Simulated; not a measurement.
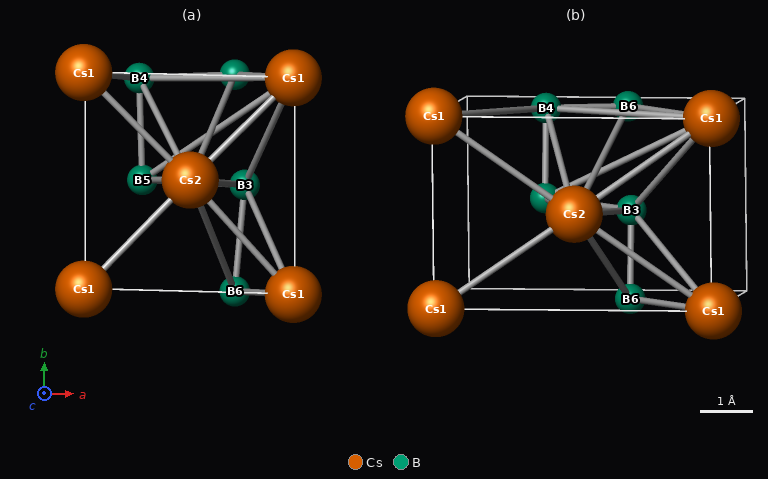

The structure of a crystal of CsB2 (a generated structure, set up in P1) (coarse preliminary run) before (left) and after (right) a relaxation, at one scale.

A ball-and-stick model of the cell of the calculation, seen along the c axis.

Level of theory: DFT PBE, scalar-relativistic, plane waves, PAW. Settings: plane-wave cutoff 420 eV; k-point mesh 6 × 6 × 6; occupations gaussian; smearing width 0.2 eV; no spin polarisation; cell and atoms relaxed; force threshold 0.025 eV/Å; at most 60 steps.

> Summarise the run.

The run was cut off at its time limit before the relaxation converged, so the last structure is only a point on the way. B3 moves most relative to the cell: 0.59 Å roughly along [−3 −1 0]. Largest moves by element: B 0.59 Å, Cs 0.10 Å. Cell: a 4.231 → 5.596 Å (+32.3 %), b 4.175 → 3.712 Å (−11.1 %), c 6.528 → 6.427 Å (−1.6 %), α 88.7° → 95.9°, β 107.3° → 113.1°, γ 91.8° → 90.3°. Volume +10.9 %. Among the contacts that change: B3–B5 2.228 → 3.887 Å, B4–B6 2.238 → 3.885 Å, Cs2–B3 3.690 → 4.603 Å, Cs1–B4 3.495 → 4.212 Å. Bond angles that change, for instance: Cs2–B4–B5 135.3° → 122.5°, Cs2–B5–B4 81.4° → 94.1°, Cs2–B3–B5 83.5° → 95.8°. The space group stays P1 (No. 1). After 8 accepted moves (9 points after the start) the energy has fallen by 3.873 eV per cell of the calculation. The largest force component goes from 1.2 to 0.67 eV/Å. The pressure goes from 1.66 to 0.46 GPa. The line search rejected the trial step at point 1 of the run, counted from 0. The run took 6.4 min on 1 thread of Arm Neoverse V1, with other jobs on the host, peak memory 0.5 GiB.
